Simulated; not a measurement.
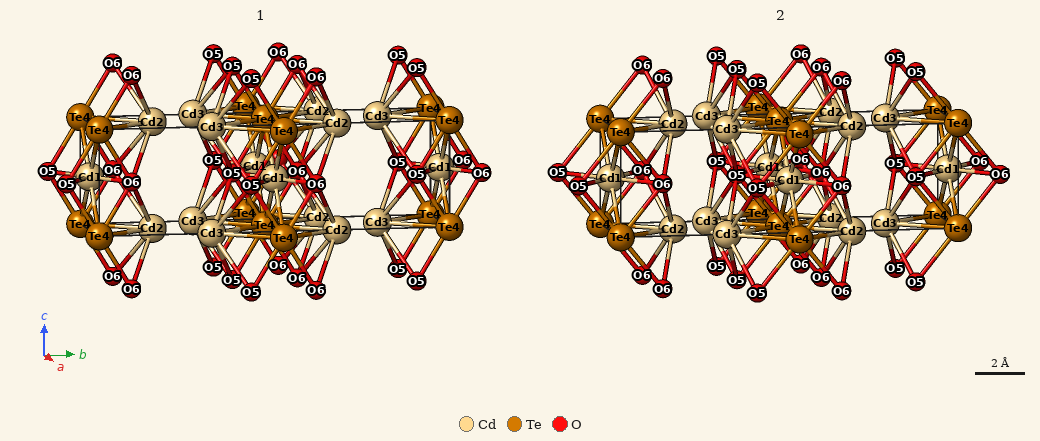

Two geometries of solid Cd₃TeO₂ (a generated structure, set up in Cmmm) (coarse preliminary run), drawn at one scale. One is the start of a relaxation, the other its converged end. A ball-and-stick model of the conventional cell (2 times the calculation's cell), seen slightly off an axis. Lengths and directions refer to the drawn axes.

Level of theory: DFT PBE, scalar-relativistic, plane waves, PAW. (plane-wave cutoff 420 eV; k-point mesh 4 × 4 × 4; occupations gaussian; smearing width 0.1 eV; no spin polarisation; cell and atoms relaxed; force threshold 0.04 eV/Å; at most 70 steps)

Which geometry has the lower energy?

Structure 1 is the relaxed one. The largest moves relative to the cell, 0.48 Å, are those of O5 and O6. O5 goes along +b. By element the largest moves are O 0.48 Å, Cd 0.10 Å. Te stays in place. The volume changes by −2.2 %, with a 4.210 → 3.908 Å (−7.2 %), b 14.141 → 14.679 Å (+3.8 %), c 4.357 → 4.422 Å (+1.5 %). Some distances before and after: Cd1–O5 2.749 → 2.380 Å, Te4–O5 2.805 → 2.595 Å, Cd2–Te4 3.358 → 3.268 Å, Cd1–Te4 3.029 → 2.951 Å. Among the angles between lasting bonds that change: Te4–Cd1–Te4 88.0° → 82.9°, Te4–Cd1–Te4 92.0° → 97.1°, Te4–Cd2–Te4 77.6° → 73.4°. The space group stays Cmmm (No. 65). The energy falls by 172 meV per atom in 7 accepted moves (8 points after the start). The largest force component goes from 1.4 to 0.013 eV/Å. Pressure: −5.68 GPa at the start and −0.06 GPa at the end. The SCF was repeated once at an unchanged geometry on a basis and grid sized afresh for the cell, which shifted the energy by 0.4 meV per atom at most. Cost: 32 s on 1 thread of AMD EPYC 9R45 96-Core Processor (Zen 5), with other jobs on the host, peak memory 0.54 GiB.
